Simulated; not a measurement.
# TlPb2: a closer look at a trial structure

This session takes a relaxed cell of TlPb2 and sets out to see whether it has a gap, which orbitals make up the states near it and how charge is shared, tighten the relaxation, test it by its phonons and repeat the electronic structure at other levels of theory.

Program: an electronic-structure code. Level of theory: DFT PBE, scalar-relativistic, plane waves, PAW, unless a step names another level. These are calculated values, not measurements.

1 further run of the same task is left out (set aside as unsound or not needed).

## Step 1: Starting point

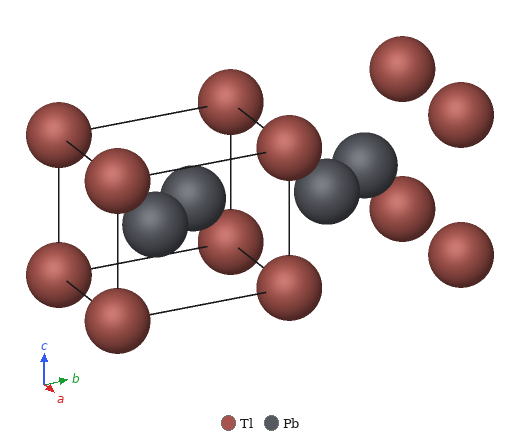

The starting structure, seen slightly off an axis (thallium brown, lead dark grey). 1×2×1 cells are drawn. Atoms on the faces are drawn again on the opposite ones.

Coordinates:

```cif
data_structure
_symmetry_space_group_name_H-M 'P 1'
_symmetry_Int_Tables_number 1
_cell_length_a 5.7121
_cell_length_b 5.7121
_cell_length_c 3.4052
_cell_angle_alpha 90.000
_cell_angle_beta 90.000
_cell_angle_gamma 120.000
_cell_volume 96.22
loop_
_atom_site_label
_atom_site_type_symbol
_atom_site_fract_x
_atom_site_fract_y
_atom_site_fract_z
_atom_site_occupancy
Tl1 Tl 0.00000 0.00000 0.00000 1
Pb1 Pb 0.33333 0.66667 0.50000 1
Pb2 Pb 0.66667 0.33333 0.50000 1
```

It is the end of an earlier relaxation with the same method, from a database cell with other species swapped in; it needn't be the stable form of this composition. At a tolerance of 0.05 Å it has space group P6/mmm (No. 191); it has 32.07 Å³/atom, an uncorrected energy of +0.03 eV/atom over the elements.

## Step 2: Bands, states and charges

The input, input.yaml:

```yaml
crystal:
  lattice:
    - [5.7120845657, 0.0, 0.0]
    - [-2.8560422829, 4.9468103425, 0.0]
    - [0.0, 0.0, 3.4051855511]
  atoms:
    - { symbol: Tl, position: [0.0, 0.0, 0.0] }
    - { symbol: Pb, position: [0.3333333333, 0.6666666667, 0.5] }
    - { symbol: Pb, position: [0.6666666667, 0.3333333333, 0.5] }
basis:
  ecutwfc: 420
kpoints:
  mp_grid: { grid: [12, 12, 14] }
  band_path:
    path:
      - [[0.0, 0.0, 0.0], [0.5, 0.0, 0.0], [0.33333333, 0.33333333, 0.0], [0.0, 0.0, 0.0], [0.0, 0.0, 0.5], [0.5, 0.0, 0.5], [0.33333333, 0.33333333, 0.5], [0.0, 0.0, 0.5]]
      - [[0.5, 0.0, 0.5], [0.5, 0.0, 0.0]]
      - [[0.33333333, 0.33333333, 0.5], [0.33333333, 0.33333333, 0.0]]
    npoints: 14
hamiltonian:
  xc: pbe
scf:
  occupations: { method: gaussian, width: 0.1 }
  n_extra_bands: 7
output:
  forces: true
  stress: true
  eigenvalues: true
  populations: true
  dos: { projected: true, de: 0.02, nscf_kmesh: { grid: [15, 15, 17] } }
  bader: true
  write_density: true
  write_potential: true
  elf: true
  volumetric_format: npy
```

On the command line:

```sh
dft run input.yaml --threads 1 --pin off --max-ram 2560MiB --backend cpu --events-out ev --progress --plain --runs-dir out
```

Output:

```text
Warning: RAYON_NUM_THREADS=1 ignored (pool sized by the plan → 1); use --threads N
scf.n_extra_bands = 7 over 21 filled bands (N_el = 41.0): the run solves 28 bands
Engine: dft, aarch64-unknown-linux-gnu
Pseudopotentials: kind: paw
Pseudopotential: Tl, paw, valence charge 13, recommended cutoff 420 eV (normal), Tl.paw
Pseudopotential: Pb, paw, valence charge 14, recommended cutoff 420 eV (normal), Pb.paw
Functional definition: PBE
  parameter kappa = 0.804
  parameter beta = 0.06672455060314922
  exchange = pbe_x(kappa = kappa, mu = beta*pi^2/3)
  correlation = pbe_c(beta = beta)
Crystal: 3 atoms, lattice volume = 96.219 Å³
Basis set: ecut = 420 eV, 1883 PW (Γ), exchange–correlation on 80×80×48 points (8 copies of the dense FFT grid, shifted against one another)
Bands: 28, of which v1, the nominal top of the filled ones, is band 21 counted from 1 (20 counted from 0)
Symmetry: 24 space group operations
Space group: P6/mmm (ITA 191), of the structure as read, at distance tolerance 4.6e-5 Å
k-points: 152 of 2016
Non-local potential: Tl, projectors of the file, l = 0: 2, l = 1: 2, l = 2: 2, l = 3: 1
Non-local potential: Pb, projectors of the file, l = 0: 2, l = 1: 2, l = 2: 2, l = 3: 2
PAW form: soft (Blöchl's): semilocal exchange-correlation on the pseudo side does not see the compensation charge
PAW one-centre angular grid: Tl, 590 points (default); XC on 64 Gauss nodes
PAW one-centre angular grid: Pb, 590 points (default); XC on 64 Gauss nodes
Initial density: superposition of atomic densities (neutral atoms: chi_scale 0, normalization atom), corrected by the library's trained network
Initial wavefunctions: pseudopotential atomic-orbital guess
Functional: x = pbe(κ = 0.804, μ = 0.2195149727645171), c = pbe(β = 0.06672455060314922)
SCF iter   1: F=—  HF=-35256.900771 eV  |F-HF|=—  |Δ(HF+E_count)|=         —  Δρ=7.77e-4  dr2=9.81e-4  ethr=1.77e-3  ⟨swp⟩=8.4  Hψ=21415  notcnv=0  defer=12
preconditioner: auto → Kerker (q_TF=auto, 2.367 Å⁻¹)  [metal: Δε(μ)=0.011 eV  Ē_g=16.353 eV  σ=0.100 eV  W_gap=0.06  n_scr=26 (ndim 8)  ℏωp=24.2 eV  f_vac=0.000  D(μ)=1.68/eV (n_scr^D=6)]
SCF iter   2: F=—  HF=-35256.897749 eV  |F-HF|=—  |Δ(HF+E_count)|=   3.02e-3  Δρ=4.73e-4  dr2=3.73e-4  ethr=2.39e-6  ⟨swp⟩=2.0  Hψ=8565  notcnv=0  defer=17
SCF iter   3: F=—  HF=-35256.897740 eV  |F-HF|=—  |Δ(HF+E_count)|=   8.46e-6  Δρ=2.06e-4  dr2=8.10e-5  ethr=9.11e-7  ⟨swp⟩=2.9  Hψ=6937  notcnv=0  defer=17
SCF iter   4: F=—  HF=-35256.897728 eV  |F-HF|=—  |Δ(HF+E_count)|=   1.19e-5  Δρ=1.17e-4  dr2=1.53e-5  ethr=1.98e-7  ⟨swp⟩=2.0  Hψ=4499  notcnv=0  defer=17
SCF iter   5: F=—  HF=-35256.897722 eV  |F-HF|=—  |Δ(HF+E_count)|=   5.79e-6  Δρ=2.47e-5  dr2=7.71e-7  ethr=3.73e-8  ⟨swp⟩=2.0  Hψ=7045  notcnv=0  defer=17
SCF iter   6: F=-35256.897722 eV  HF=-35256.897722 eV  |F-HF|=1.46e-8  |Δ(HF+E_count)|=   7.09e-8  Δρ=6.07e-6  dr2=2.34e-8  ethr=2.44e-10  ⟨swp⟩=11.2  Hψ=32340  notcnv=0
SCF 1 converged in 6 iterations: F = -35256.897722 eV  dr2 = 2.34e-8
NSCF: frozen V_eff on 129 k-points
NSCF: frozen V_eff on 243 k-points
SCF converged after 6 iterations
Free energy (F): -35256.897722 eV
Harris-Foulkes:  -35256.897722 eV  (|F-HF|=1.46e-8)
Internal energy: -35256.889290 eV  (E = F + TS)
E sigma→0 (E₀):  -35256.893506 eV
Entropy (-TS):   -0.008432 eV (-2.811 meV/atom)
Fermi energy:    9.629124 eV
--- Per-component energies (eV) ---
  E_band       = -107.017822
  E_kinetic    = 910.143725
  E_local      = -3062.528648  (includes V_loc(G=0)·N_el)
  E_nonlocal   = 1016.356425
  E_hartree    = 1188.993620
  E_xc         = -671.311159
  E_vxc        = -405.831471  (∫ρ·V_xc dr)
  E_paw        = -30975.787716  (= ΣΔE_a)
  E_vpaw       = -943.150395  (= ΣTr[D̂ρ^β])
  E_aug_tail   = 0.000136  (compensation charges beyond the density's cutoff)
  E_ewald      = -3662.755674
  E_smearing   = -0.008432  (= −TS)
  E_closure    = 0.000000  (closes the sum)
  Σ components = -35256.897722   (vs F -35256.897722, Δ=0.00e0)
--- Forces (eV/Å), atoms counted from 1 ---
  atom   1  Tl    -0.00000000    -0.00000000     0.00000000
  atom   2  Pb     0.00000000     0.00000000     0.00000000
  atom   3  Pb    -0.00000000    -0.00000000     0.00000000
  max |Σ_I F_I| component: 9.25e-18 eV/Å
--- Stress (GPa, compression-positive) ---
       -0.017649       0.000000       0.000000
        0.000000      -0.017649       0.000000
        0.000000       0.000000      -0.013211
  P = ⅓ Tr σ = -0.0162 GPa (-0.162 kbar)
--- Band table (eV; the first three rows and the last of 152) ---
  k-point 0: bands = ["-7.4391", "-7.2841", "-7.2638", "-7.2638", "-7.1640", "-7.1640", "-7.1421", "-7.1421", "-7.0762", "-7.0762", "-2.0374", "-1.7465", "-1.7465", "-1.6204", "-1.6204", "-1.2188", "2.5733", "4.1916", "7.8697", "7.8697", "8.6027", "8.6027", "13.3345", "17.2345", "17.3063", "17.6746", "17.6746", "18.8990"]
  k-point 1: bands = ["-7.4246", "-7.2673", "-7.2632", "-7.2632", "-7.1704", "-7.1704", "-7.1416", "-7.1416", "-7.0812", "-7.0812", "-2.0109", "-1.7439", "-1.7439", "-1.6321", "-1.6321", "-1.1533", "2.6298", "4.2299", "7.9302", "7.9302", "8.6849", "8.6849", "12.5986", "16.5584", "17.6115", "17.6115", "18.0097", "18.1347"]
  k-point 2: bands = ["-7.3841", "-7.2615", "-7.2615", "-7.2202", "-7.1885", "-7.1885", "-7.1402", "-7.1402", "-7.0951", "-7.0951", "-1.9372", "-1.7367", "-1.7367", "-1.6646", "-1.6646", "-0.9574", "2.7983", "4.3389", "8.1072", "8.1072", "8.9288", "8.9288", "11.2276", "15.0533", "16.4224", "17.2800", "17.2800", "18.9348"]
  k-point 151: bands = ["-7.3596", "-7.3121", "-7.2419", "-7.2419", "-7.2367", "-7.2367", "-7.1613", "-7.0080", "-6.9893", "-6.9893", "-1.8788", "-1.8788", "-1.7019", "-1.7019", "-1.4957", "2.4014", "2.4014", "5.0328", "6.9026", "7.2081", "7.2081", "11.8983", "11.9644", "11.9644", "13.4778", "13.4778", "15.4872", "16.5234"]
--- Löwdin populations: 3 sites ---
  site symbol       q [e]
     0     Tl     13.1253
     1     Pb     13.8957
     2     Pb     13.8957
  spilling = 0.002031 (of n_electrons = 41.000000)
--- Bader charges: 3 sites ---
  site symbol  charge [e]  shift [e]
     0     Tl      0.0345     0.0000
     1     Pb     -0.0172     0.0000
     2     Pb     -0.0172     0.0000
  estimated error of the sums over rays = 1.5e-4 e
```

It took 54 s on 1 thread of Arm Neoverse V2, shared host; peak memory 0.67 GiB.

By site:

```
atom  Löwdin electrons  Bader charge (e)  Bader volume (Å³)
 Tl1             13.13             +0.03               31.1
 Pb2             13.90             -0.02               32.6
 Pb3             13.90             -0.02               32.6
```

From bands.tsv, the levels nearest the Fermi level at the path's corners, in eV from the Fermi level:

```
point  band 18  band 19  band 20  band 21  band 22  band 23  band 24  band 25
    Γ    -5.44    -1.76    -1.76    -1.03    -1.03     3.71     7.61     7.68
    M    -6.50    -3.34     1.00     1.36     3.40     3.75     4.45     5.13
    K    -7.33    -0.82    -0.54    -0.54     4.81     5.19     5.19     5.59
    Γ    -5.44    -1.76    -1.76    -1.03    -1.03     3.71     7.61     7.68
    A    -5.24    -1.12    -0.17    -0.09    -0.09     0.15     2.39     2.39
    L    -4.72    -2.99    -1.68    -1.14    -0.74     1.80     3.62     4.39
    H    -4.60    -2.73    -2.42    -2.42     2.27     2.33     2.33     3.85
    A    -5.24    -1.12    -0.17    -0.09    -0.09     0.15     2.39     2.39
    L    -4.72    -2.99    -1.68    -1.14    -0.74     1.80     3.62     4.39
    M    -6.50    -3.34     1.00     1.36     3.40     3.75     4.45     5.13
    H    -4.60    -2.73    -2.42    -2.42     2.27     2.33     2.33     3.85
    K    -7.33    -0.82    -0.54    -0.54     4.81     5.19     5.19     5.59
```

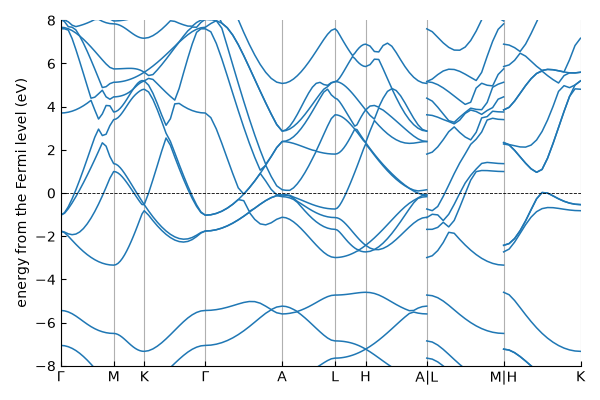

Bands along the path. Deeper bands lie below the window drawn.

States per cell in windows of 1 eV, from dos.tsv and pdos.tsv (zero at the Fermi level):

```csv
from,to,total,Tl 6s,Tl 6p,Pb 6s,Pb 6p
-8,-7,1.05,0.04,0.03,0.80,0.16
-7,-6,1.20,0.41,0.05,0.55,0.17
-6,-5,1.19,0.73,0.07,0.24,0.14
-5,-4,0.20,0.16,0.01,0.01,0.02
-4,-3,0.06,0.00,0.02,0.00,0.04
-3,-2,1.22,0.06,0.28,0.03,0.83
-2,-1,1.94,0.13,0.38,0.10,1.29
-1,0,1.79,0.09,0.29,0.14,1.24
0,1,1.55,0.08,0.32,0.13,0.99
1,2,1.62,0.05,0.46,0.12,0.93
2,3,1.99,0.05,0.72,0.08,1.02
3,4,1.99,0.03,0.67,0.06,1.07
4,5,2.43,0.02,0.73,0.04,1.35
```

The solved bands begin to run out at 5.1 eV, so nothing above is shown.

A further 32 or so states lie below the table's range.

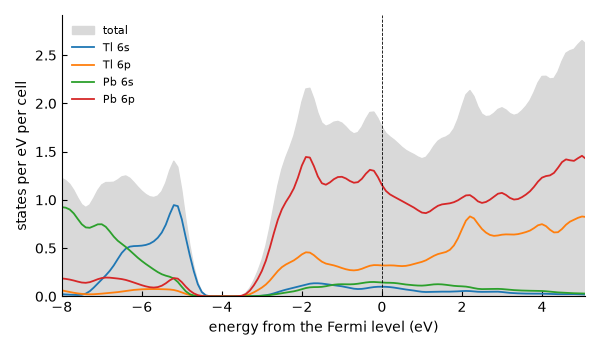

Total and projected density of states, smoothed over about 0.40 eV.

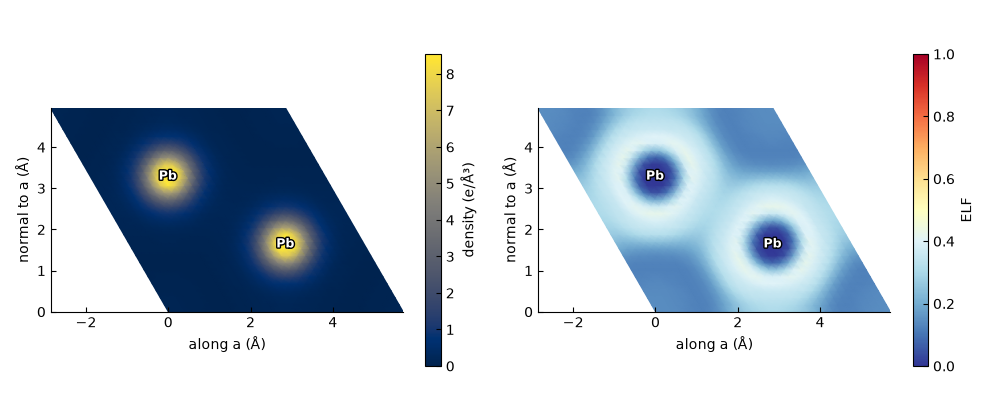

Density (left) and ELF (right) in a lattice plane of the grid's cell (edges 5.71 and 5.71 Å, at 0.500 of the third edge), which holds Pb. Only atoms in the plane are labelled; the density scale stops at 8.55 e/Å³. Both are smooth fields of the valence electrons: close to the nuclei they are not physical.

## Step 3: A stricter relaxation, on the response runs' mesh and smearing

The input, input.yaml:

```yaml
crystal:
  lattice:
    - [5.7120845657, 0.0, 0.0]
    - [-2.8560422829, 4.9468103425, 0.0]
    - [0.0, 0.0, 3.4051855511]
  atoms:
    - { symbol: Tl, position: [0.0, 0.0, 0.0] }
    - { symbol: Pb, position: [0.3333333333, 0.6666666667, 0.5] }
    - { symbol: Pb, position: [0.6666666667, 0.3333333333, 0.5] }
basis:
  ecutwfc: 420
kpoints:
  mp_grid: { grid: [12, 12, 14] }
hamiltonian:
  xc: pbe
scf:
  occupations: { method: fermi_dirac, width: 0.15 }
output:
  forces: true
  stress: true
  eigenvalues: true
relax:
  adjacent_minimum: "off"
  f_tol: 0.001
  max_steps: 60
  cell: { stress_tol: 0.01 }
```

On the command line:

```sh
dft run input.yaml --threads 1 --pin off --max-ram 2560MiB --backend cpu --events-out ev --progress --plain --runs-dir out
```

Output, cut to the lines that bear on the results:

```text
Warning: RAYON_NUM_THREADS=1 ignored (pool sized by the plan → 1); use --threads N
band count auto-derived: 26 (N_el = 41.0; filled up to band 21; 25 by the electrons, moments and atoms)
[...]
[... 4 set-up lines as earlier in the session ...]
[...]
Crystal: 3 atoms, lattice volume = 96.219 Å³
Basis set: ecut = 420 eV, 1883 PW (Γ), exchange–correlation on 80×80×48 points (8 copies of the dense FFT grid, shifted against one another)
Bands: 26, of which v1, the nominal top of the filled ones, is band 21 counted from 1 (20 counted from 0)
[... 2 set-up lines as earlier in the session ...]
k-points: 152 of 2016
[...]
  atom   3  Pb    -0.00000000    -0.00000000     0.00000000
[...]
--- Stress (GPa, compression-positive) ---
       -0.001479       0.000000       0.000000
        0.000000      -0.001479       0.000000
        0.000000       0.000000       0.002692
  P = ⅓ Tr σ = -0.0001 GPa (-0.001 kbar)
--- Band table (eV; the first three rows and the last of 152) ---
[... band rows left out ...]
[...]
--- Relaxed structure (3 steps of the walk, 3 accepted, 1 SCFs on fresh bases) ---
  F+E_penalty+E_count = -35256.95376529 eV   max|allowed force component| = 1.203e-16 eV/Å   (the final SCF, on the basis selected at the relaxed cell)
  cell:  # Å, volume = 96.4878 Å³
    - [5.716731529999141, 2.8891198205440758e-11, 0.0]
    - [-2.858365765024591, 4.950834731580293, 0.0]
    - [0.0, 0.0, 3.4091516588178745]
  atoms:
    - { symbol: Tl, position: [-7.348471673886528e-37, -3.8932762953407994e-35, 0.0] }
    - { symbol: Pb, position: [0.33333333333333337, 0.6666666666666666, 0.49999999999999994] }
    - { symbol: Pb, position: [0.6666666666666666, 0.33333333333333326, 0.49999999999999994] }
```

It took 63 s on 1 thread of Arm Neoverse V2, shared host; peak memory 0.57 GiB.

Relaxation path:

```
step  energy from step 1 (eV/cell)  largest force component (eV/Å)  pressure (GPa)  volume (Å³)
   1                        0.0000                          0.0000            0.09        96.22
   2                        0.0000                          0.0000            0.01        96.46
   3                        0.0000                          0.0000            0.00        96.49
   4                       -0.0001                          0.0000            0.00        96.49
```

Step 1 is the start. Step 4 repeats the geometry before it on a plane-wave basis chosen anew for that cell, so its energy need not be comparable with the rows above.

|  | before | after | change |
| --- | --- | --- | --- |
| a (Å) | 5.712 | 5.717 | +0.1 % |
| b (Å) | 5.712 | 5.717 | +0.1 % |
| c (Å) | 3.405 | 3.409 | +0.1 % |
| volume (Å³/atom) | 32.07 | 32.16 | +0.3 % |
| shortest distance (Å) | 3.298 | 3.301 | +0.1 % |
| space group (0.01 Å) | P6/mmm | P6/mmm | same |

The run keeps the 24 symmetry operations of the start, so it could not have lowered the symmetry.

## Step 4: A further run, with the input changed

Edit input.yaml of step 3 so:

```diff
@@ -16,7 +16,8 @@
 scf:
-  occupations: { method: fermi_dirac, width: 0.15 }
+  occupations: { method: fixed }
+  max_iter: 60
 output:
   forces: true
+  eigenvalues: true
   stress: true
-  eigenvalues: true
 relax:
```

On the command line:

```sh
dft run input.yaml --threads 1 --pin off --max-ram 2560MiB --backend cpu --events-out ev --progress --plain --runs-dir out
```

Output:

```text
Error: inconsistent input (scf.occupations.method, magnetization): a σ = 0 step fill (method: fixed, or a smearing width below the step floor) cannot realise an odd electron count (41) without a locked total moment — the per-k integer fill puts the same N_el/2 bands in each spin channel; set magnetization.spin_polarized: true with magnetization.spin_locking.lock_magnetization: hard and an odd magnetization.initial_magnetization (the unpaired electron then fills one channel), or use a smearing method with a finite width, such as fermi_dirac
```

Wall time 0.06 s (1 thread of Arm Neoverse V2, shared host); peak memory 0.075 GiB.

## Step 5: Why it ended so

The program refused the input before any cycle. It says: «inconsistent input (scf.occupations.method, magnetization): a σ = 0 step fill (method: fixed, or a smearing width below the step floor) cannot realise an odd electron count (41) without a locked total moment ...»

The suspect setting: scf.occupations.method is fixed. Fixed occupations fill the same number of bands at every k-point, which holds only for a system with a gap.

Remedy: set scf.occupations.method to fermi_dirac.

## Step 6: Phonon dispersion

The input, input.yaml:

```yaml
crystal:
  lattice:
    - [5.71673153, 0.0, 0.0]
    - [-2.858365765, 4.9508347316, 0.0]
    - [0.0, 0.0, 3.4091516588]
  atoms:
    - { symbol: Tl, position: [0.0, 0.0, 0.0] }
    - { symbol: Pb, position: [0.3333333333, 0.6666666667, 0.5] }
    - { symbol: Pb, position: [0.6666666667, 0.3333333333, 0.5] }
basis:
  ecutwfc: 420
kpoints:
  mp_grid: { grid: [12, 12, 14] }
hamiltonian:
  xc: pbe
scf:
  occupations: { method: fermi_dirac, width: 0.15 }
output:
  eigenvalues: true
phonons:
  method: dfpt
  eigenvectors: true
  qmesh: [2, 2, 2]
  temperatures: { t_max: 1000, t_step: 100 }
  qpath:
    path:
      - [[0.0, 0.0, 0.0], [0.5, 0.0, 0.0], [0.33333333, 0.33333333, 0.0], [0.0, 0.0, 0.0], [0.0, 0.0, 0.5], [0.5, 0.0, 0.5], [0.33333333, 0.33333333, 0.5], [0.0, 0.0, 0.5]]
      - [[0.5, 0.0, 0.5], [0.5, 0.0, 0.0]]
      - [[0.33333333, 0.33333333, 0.5], [0.33333333, 0.33333333, 0.0]]
    npoints: 8
```

On the command line:

```sh
dft run input.yaml --threads 1 --pin off --max-ram 2560MiB --backend cpu --events-out ev --progress --plain --runs-dir out
```

Output:

```text
Warning: RAYON_NUM_THREADS=1 ignored (pool sized by the plan → 1); use --threads N
band count auto-derived: 26 (N_el = 41.0; filled up to band 21; 25 by the electrons, moments and atoms)
[... 9 set-up lines as earlier in the session ...]
Crystal: 3 atoms, lattice volume = 96.488 Å³
Basis set: ecut = 420 eV, 1883 PW (Γ), exchange–correlation on 80×80×48 points (8 copies of the dense FFT grid, shifted against one another)
Bands: 26, of which v1, the nominal top of the filled ones, is band 21 counted from 1 (20 counted from 0)
[... 1 set-up line as earlier in the session ...]
k-points: 152 of 2016
[... 8 set-up lines as earlier in the session ...]
SCF iter   1: F=—  HF=-35256.956404 eV  |F-HF|=—  |Δ(HF+E_count)|=         —  Δρ=6.82e-4  dr2=4.71e-4  ethr=1.77e-3  ⟨swp⟩=6.9  Hψ=18449  notcnv=0
preconditioner: auto → Kerker (q_TF=auto, 2.366 Å⁻¹)  [metal: Δε(μ)=0.012 eV  Ē_g=15.375 eV  σ=0.150 eV  W_gap=0.02  n_scr=26 (ndim 8)  ℏωp=24.2 eV  f_vac=0.000  D(μ)=1.64/eV (n_scr^D=6)]
SCF iter   2: F=—  HF=-35256.953726 eV  |F-HF|=—  |Δ(HF+E_count)|=   2.68e-3  Δρ=3.98e-4  dr2=1.90e-4  ethr=1.15e-6  ⟨swp⟩=2.1  Hψ=8351  notcnv=0
SCF iter   3: F=—  HF=-35256.953759 eV  |F-HF|=—  |Δ(HF+E_count)|=   3.37e-5  Δρ=1.82e-4  dr2=5.22e-5  ethr=4.63e-7  ⟨swp⟩=3.0  Hψ=7203  notcnv=0
SCF iter   4: F=—  HF=-35256.953768 eV  |F-HF|=—  |Δ(HF+E_count)|=   8.62e-6  Δρ=8.11e-5  dr2=7.60e-6  ethr=1.27e-7  ⟨swp⟩=2.4  Hψ=5892  notcnv=0
SCF iter   5: F=—  HF=-35256.953766 eV  |F-HF|=—  |Δ(HF+E_count)|=   2.43e-6  Δρ=2.63e-5  dr2=7.14e-7  ethr=1.85e-8  ⟨swp⟩=3.0  Hψ=7153  notcnv=0
SCF iter   6: F=—  HF=-35256.953765 eV  |F-HF|=—  |Δ(HF+E_count)|=   2.11e-7  Δρ=4.02e-6  dr2=1.01e-8  ethr=1.74e-9  ⟨swp⟩=2.0  Hψ=7109  notcnv=0
SCF iter   7: F=—  HF=-35256.953765 eV  |F-HF|=—  |Δ(HF+E_count)|=   1.92e-9  Δρ=1.87e-6  dr2=2.57e-9  ethr=2.46e-11  ⟨swp⟩=2.0  Hψ=4777  notcnv=0
SCF iter   8: F=—  HF=-35256.953765 eV  |F-HF|=—  |Δ(HF+E_count)|=  8.00e-10  Δρ=3.29e-7  dr2=1.39e-10  ethr=6.27e-12  ⟨swp⟩=2.0  Hψ=6839  notcnv=0
SCF iter   9: F=-35256.953765 eV  HF=-35256.953765 eV  |F-HF|=7.28e-12  |Δ(HF+E_count)|=  2.91e-11  Δρ=7.72e-8  dr2=8.86e-12  ethr=1.00e-12  ⟨swp⟩=4.5  Hψ=19903  notcnv=0
SCF 1 converged in 9 iterations: F = -35256.953765 eV  dr2 = 8.86e-12
phonons: the bands overlap, so this run is a metal and interpolates without the dipole-dipole term. If the crystal is really an insulator or semiconductor, its LO-TO splitting is missing
NSCF: frozen V_eff on 152 k-points
NSCF: frozen V_eff on 344 k-points
DFPT response loops at q = (0, 0, 0) (fractional): preconditioner auto → Kerker (q_TF=auto, 2.366 Å⁻¹) (partly filled bands, converged f_vac=0.000); β = 1.00, the filter's whole step (`scf.mixing.beta` (0.50) is not read by the response loops under this deck's `scf.mixing.preconditioner`; to damp them name `kerker` or `kerker_dos`, under which they read `scf.mixing.beta`, and type it under 1.00, their step now; both keys bind the ground state too); Broyden in place of MSR1
NSCF: frozen V_eff on 688 k-points
DFPT response loops at q = (0, 0, -0.5) (fractional): mixed as the last ones told, above
phonons.qmesh, q = [0.0000, 0.0000, -0.5000]: its response loops start from zero, take more passes and end by a threshold: the memory limit or budget leaves too little room for the subspace of the ground state's own states beside the solves, or none could be made (phonons.method)
```

Run time: 10 min. Hardware: 1 thread of Arm Neoverse V2, shared host.

It was stopped at the time limit.

(Part 1 of 2 ends here.)
